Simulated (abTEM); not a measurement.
# Diffracted beams against thickness: FeO along [110]

FeO in the cubic space group Fm3̄m; a = 4.322 Å. A parallel beam of 300 keV electrons enters along [110]; the intensities behind ever thicker crystals come from a multislice simulation (abTEM), averaged over 3 snapshots of vibrating atoms. Each diffracted beam stands for itself alone; its equivalents by symmetry are as strong.

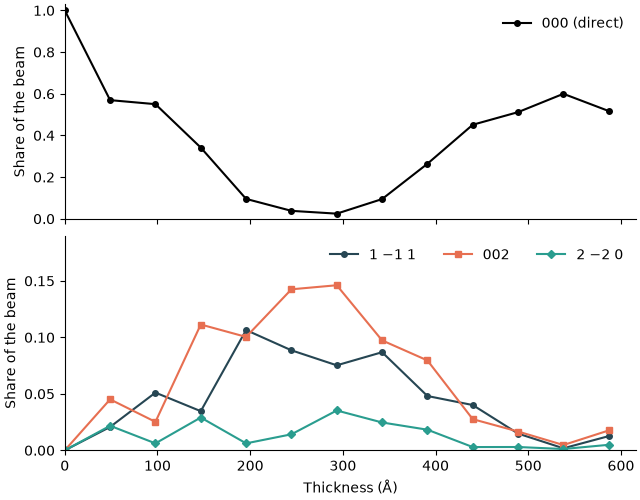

The direct beam falls to 2 % near 293 Å and is back at 60 % near 538 Å. Electrons scatter so strongly that those in the diffracted beams are scattered back again; in thick crystals intensity swings to and fro between the beams. The strongest diffracted beam, 002, reaches 14.6 % at 293 Å. The potential includes the change by bonding. With free atoms instead, the largest difference among the thicknesses shown is on 000 at 440 Å: 55.9 instead of 45.1 %. The points lie 49 Å apart, so quicker swings would not show.

Cost of the run (abTEM, diffraction pattern, FeO): 49 s of wall time on 1 thread of Arm Neoverse V1, shared host.
